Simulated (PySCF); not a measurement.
## Geometry relaxation of C₂H₆OZn

- system: C₂H₆OZn, SMILES C[O][Zn][CH3]
- method: PBE0-D3(BJ)/def2-SVPD geometry optimisation, gas phase (PySCF 2.14.0)

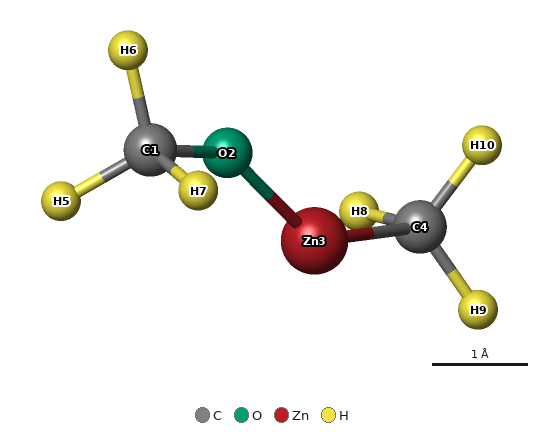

Figure 1. The structure as given in the input (ball-and-stick view, seen at a tilt; atoms are numbered from 1 in the order of the input). Sticks mark near contacts.

The input
```
{"job": {"xc": "PBE0", "basis": "def2-SVPD", "d3": "d3bj", "grid": 2, "kind": "geom"}, "charge": 0, "multiplicity": 1}
C      1.393800    -0.088964     1.946874
O      0.515143     0.137766     0.890881
Zn    -0.125146    -0.361763    -0.644842
C     -1.471724     0.101681    -2.044147
H      1.174063    -1.030693     2.464451
H      1.280089     0.732644     2.664562
H      2.438389    -0.110812     1.613435
H     -2.462198    -0.171577    -1.700963
H     -1.296626    -0.383053    -2.994586
H     -1.445789     1.174772    -2.195664
```

The first line tells a small driver script what to run in PySCF; the rest is the geometry in Å.

Machine: 1 CPU thread, shared host.

Run as:
```bash
OMP_NUM_THREADS=1 python <driver script> task.json out
```

The program's output
```
step   0  E = -1933.65606207  max force = 0.024066
step   1  E = -1933.66204620  max force = 0.010917
step   2  E = -1933.66429092  max force = 0.005783
step   3  E = -1933.66683259  max force = 0.007267
step   4  E = -1933.66744008  max force = 0.004044
step   5  E = -1933.66771341  max force = 0.002505
step   6  E = -1933.66778530  max force = 0.001591
step   7  E = -1933.66783968  max force = 0.001035
step   8  E = -1933.66786000  max force = 0.000720
step   9  E = -1933.66786781  max force = 0.000410
optimisation converged
```

Trajectory as extended XYZ (Å, eV, eV/Å), 10 frames, from step=0 to step=9
```
10
Properties=species:S:1:pos:R:3:forces:R:3 step=0 energy=-52617.46154
C     1.3938   -0.0890    1.9469   -0.4840   0.1277  -0.5814
O     0.5151    0.1378    0.8909    0.6905   0.0267   1.0295
Zn   -0.1252   -0.3618   -0.6448   -1.2375   0.5521  -1.1320
C    -1.4717    0.1017   -2.0442    0.9858  -0.6914   0.6159
H     1.1741   -1.0307    2.4644    0.0133  -0.2278   0.1790
H     1.2801    0.7326    2.6646    0.0834   0.1067   0.2441
H     2.4384   -0.1108    1.6134    0.2893  -0.0272  -0.0121
H    -2.4622   -0.1716   -1.7010   -0.4993  -0.1640   0.2291
H    -1.2966   -0.3831   -2.9946    0.0647  -0.2519  -0.5617
H    -1.4458    1.1748   -2.1957    0.0939   0.5493  -0.0104
10
Properties=species:S:1:pos:R:3:forces:R:3 step=1 energy=-52617.62437
C     1.4096   -0.0941    1.9630   -0.2136   0.0367  -0.2777
O     0.4962    0.2294    0.9716    0.1312  -0.0856   0.0723
Zn   -0.2132   -0.2128   -0.5931   -0.5614   0.4688  -0.2420
C    -1.4792    0.0876   -2.0713    0.5432  -0.3499   0.3973
H     1.1799   -1.0614    2.4417    0.0336  -0.0763   0.0680
H     1.3731    0.6844    2.7428    0.0687  -0.0065   0.0960
H     2.4438   -0.1395    1.5815    0.1026  -0.0248   0.0168
H    -2.4850   -0.2079   -1.7563   -0.1588  -0.0367   0.0568
H    -1.2398   -0.4471   -2.9937    0.0541  -0.0907  -0.1596
H    -1.4855    1.1615   -2.2863    0.0005   0.1651  -0.0278
10
Properties=species:S:1:pos:R:3:forces:R:3 step=2 energy=-52617.68545
C     1.4028   -0.0948    1.9507   -0.0570  -0.0695  -0.1683
O     0.4689    0.2864    1.0017    0.1035  -0.0268   0.1074
Zn   -0.2672   -0.1229   -0.5593   -0.2159   0.2974   0.0544
C    -1.4681    0.0810   -2.0607    0.1921  -0.2017   0.0547
H     1.1710   -1.0782    2.4007    0.0122  -0.0155   0.0183
H     1.4211    0.6453    2.7702    0.0038  -0.0004   0.0060
H     2.4274   -0.1532    1.5380    0.0245  -0.0060   0.0098
H    -2.4814   -0.2265   -1.7646   -0.0225   0.0144  -0.0339
H    -1.1825   -0.4869   -2.9563   -0.0037   0.0053  -0.0079
H    -1.4920    1.1497   -2.3204   -0.0370   0.0028  -0.0405
10
Properties=species:S:1:pos:R:3:forces:R:3 step=3 energy=-52617.75462
C     1.3881   -0.1037    1.9151    0.2071  -0.2031   0.0634
O     0.4130    0.4313    1.0983   -0.0833   0.1340   0.0397
Zn   -0.3896    0.1112   -0.4489    0.2273  -0.0151   0.3260
C    -1.4404    0.0717   -2.0266   -0.2816   0.0432  -0.3737
H     1.1360   -1.1187    2.2851   -0.0172   0.0534  -0.0320
H     1.5303    0.5338    2.8075   -0.0365   0.0089  -0.0435
H     2.3770   -0.1821    1.4185   -0.0609   0.0205   0.0012
H    -2.4639   -0.2722   -1.7982    0.0903   0.0301  -0.0644
H    -1.0361   -0.5703   -2.8261   -0.0112   0.0511   0.1055
H    -1.5143    1.0991   -2.4247   -0.0340  -0.1229  -0.0222
10
Properties=species:S:1:pos:R:3:forces:R:3 step=4 energy=-52617.77115
C     1.3841   -0.1092    1.9031    0.1863  -0.1906   0.0409
O     0.3948    0.4886    1.1463   -0.0923   0.1695   0.0771
Zn   -0.4280    0.1984   -0.3974    0.1242  -0.0908   0.0831
C    -1.4347    0.0740   -2.0159   -0.1956   0.0846  -0.2080
H     1.1177   -1.1334    2.2342   -0.0163   0.0429  -0.0206
H     1.5743    0.4817    2.8181   -0.0406   0.0150  -0.0413
H     2.3522   -0.1888    1.3680   -0.0459   0.0197   0.0026
H    -2.4568   -0.2888   -1.8175    0.0721   0.0118  -0.0216
H    -0.9797   -0.5954   -2.7629    0.0128   0.0246   0.0832
H    -1.5239    1.0729   -2.4760   -0.0046  -0.0868   0.0045
10
Properties=species:S:1:pos:R:3:forces:R:3 step=5 energy=-52617.77858
C     1.3785   -0.1160    1.8894    0.0712  -0.0782  -0.0010
O     0.3762    0.5351    1.1890   -0.0742   0.1288   0.0632
Zn   -0.4540    0.2596   -0.3572    0.0298  -0.1017  -0.0764
C    -1.4288    0.0795   -2.0051   -0.0503   0.0666  -0.0078
H     1.0985   -1.1456    2.1859   -0.0061   0.0068  -0.0029
H     1.6018    0.4374    2.8188   -0.0041   0.0005  -0.0036
H     2.3265   -0.1880    1.3214   -0.0084   0.0057  -0.0015
H    -2.4464   -0.2997   -1.8284    0.0071  -0.0098   0.0115
H    -0.9300   -0.6126   -2.6988    0.0244  -0.0129   0.0139
H    -1.5223    1.0504   -2.5151    0.0106  -0.0057   0.0045
10
Properties=species:S:1:pos:R:3:forces:R:3 step=6 energy=-52617.78054
C     1.3741   -0.1176    1.8842    0.0062  -0.0231  -0.0318
O     0.3644    0.5509    1.2061   -0.0426   0.0797   0.0552
Zn   -0.4592    0.2706   -0.3457    0.0029  -0.0667  -0.0818
C    -1.4251    0.0821   -2.0013    0.0123   0.0266   0.0483
H     1.0915   -1.1501    2.1656    0.0013  -0.0075   0.0053
H     1.6090    0.4201    2.8195    0.0031  -0.0020   0.0041
H     2.3139   -0.1821    1.3030    0.0079  -0.0015   0.0000
H    -2.4418   -0.2999   -1.8300   -0.0113  -0.0090   0.0111
H    -0.9134   -0.6190   -2.6763    0.0109  -0.0135  -0.0121
H    -1.5134    1.0450   -2.5252    0.0092   0.0171   0.0018
10
Properties=species:S:1:pos:R:3:forces:R:3 step=7 energy=-52617.78202
C     1.3671   -0.1185    1.8787   -0.0364   0.0238  -0.0372
O     0.3474    0.5628    1.2236   -0.0065   0.0134   0.0322
Zn   -0.4610    0.2702   -0.3372   -0.0082  -0.0116  -0.0415
C    -1.4183    0.0838   -1.9975    0.0483  -0.0226   0.0532
H     1.0877   -1.1555    2.1451    0.0050  -0.0120   0.0062
H     1.6108    0.4037    2.8202    0.0085  -0.0048   0.0085
H     2.3002   -0.1705    1.2859    0.0122  -0.0053   0.0005
H    -2.4371   -0.2940   -1.8303   -0.0156  -0.0005   0.0019
H    -0.9019   -0.6258   -2.6605   -0.0099  -0.0023  -0.0243
H    -1.4949    1.0436   -2.5280    0.0025   0.0218   0.0004
10
Properties=species:S:1:pos:R:3:forces:R:3 step=8 energy=-52617.78257
C     1.3622   -0.1181    1.8769   -0.0281   0.0233  -0.0241
O     0.3354    0.5639    1.2327    0.0042  -0.0131   0.0162
Zn   -0.4605    0.2629   -0.3345   -0.0030   0.0147  -0.0058
C    -1.4126    0.0835   -1.9963    0.0370  -0.0345   0.0219
H     1.0898   -1.1591    2.1359    0.0037  -0.0070   0.0038
H     1.6083    0.3964    2.8220    0.0039  -0.0024   0.0044
H     2.2932   -0.1603    1.2797    0.0070  -0.0036   0.0011
H    -2.4354   -0.2853   -1.8313   -0.0084   0.0047  -0.0031
H    -0.9018   -0.6295   -2.6606   -0.0147   0.0056  -0.0158
H    -1.4788    1.0457   -2.5245   -0.0016   0.0124   0.0012
10
Properties=species:S:1:pos:R:3:forces:R:3 step=9 energy=-52617.78279
C     1.3587   -0.1181    1.8769   -0.0030   0.0089  -0.0043
O     0.3258    0.5595    1.2389   -0.0006  -0.0184   0.0032
Zn   -0.4606    0.2553   -0.3330    0.0051   0.0190   0.0102
C    -1.4077    0.0827   -1.9968    0.0098  -0.0211  -0.0068
H     1.0955   -1.1629    2.1315    0.0004  -0.0004   0.0002
H     1.6038    0.3925    2.8247   -0.0006  -0.0004   0.0004
H     2.2896   -0.1507    1.2784   -0.0007  -0.0006   0.0007
H    -2.4352   -0.2748   -1.8342    0.0000   0.0049  -0.0032
H    -0.9058   -0.6320   -2.6660   -0.0082   0.0066  -0.0022
H    -1.4642    1.0486   -2.5205   -0.0022   0.0015   0.0018
```

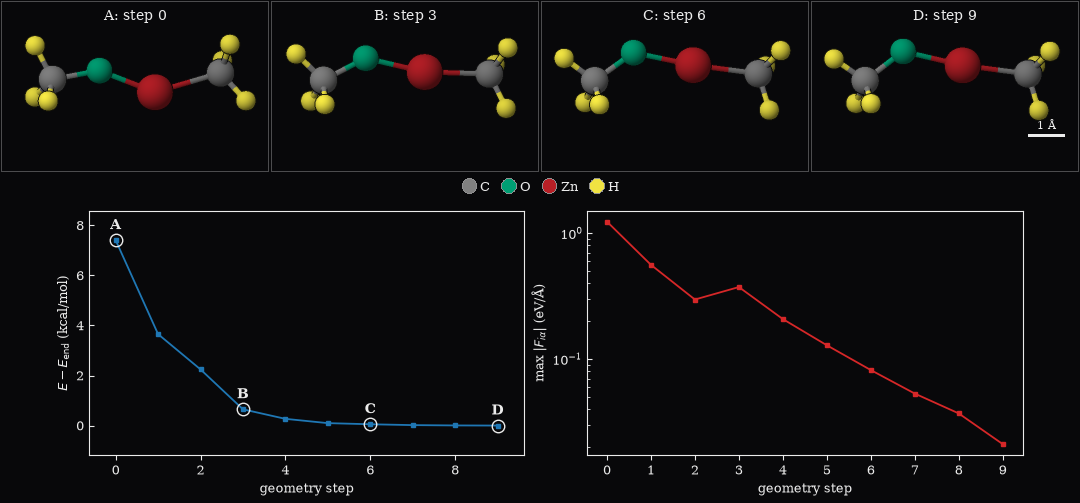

Figure 2. Frames of the relaxation (ball-and-stick view, seen at a tilt) above the curves, on which the letters mark them (steps are counted from 0).

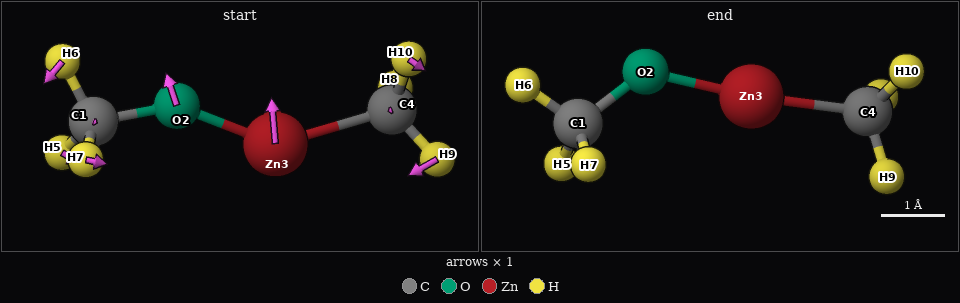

Figure 3. Before (left) and after (right) the relaxation, at one scale (ball-and-stick view, seen at a tilt). The pink arrows give the displacements, at true length. The atom that moves furthest after the best rigid fit is Zn3 (0.77 Å). Largest moves by element: Zn 0.77 Å, O 0.58 Å, H 0.57 Å, C 0.08 Å. Among the contacts that change: Zn3–C4 1.997 → 1.922 Å, O2–Zn3 1.737 → 1.784 Å, C4–H10 1.084 → 1.100 Å, C1–H5 1.097 → 1.107 Å. Among the angles that change: O2–Zn3–C4 143.3° → 174.4°, C1–O2–Zn3 148.9° → 130.4°, Zn3–C4–H10 108.2° → 111.0°. The energy falls by 7.41 kcal/mol in 9 geometry steps. Largest force component: 1.2 eV/Å at the start, 0.021 eV/Å at the end. (Atoms are counted from 1 in the order of the input.)

Key numbers

```csv
quantity,value
outcome,converged
total energy,−1933.667868 hartree
dipole moment,1.64 D
point group,C1
wall time,2.7 min
peak memory,0.6 GiB
```

Hardware: one thread of Arm Neoverse N1. The machine was shared with other jobs.
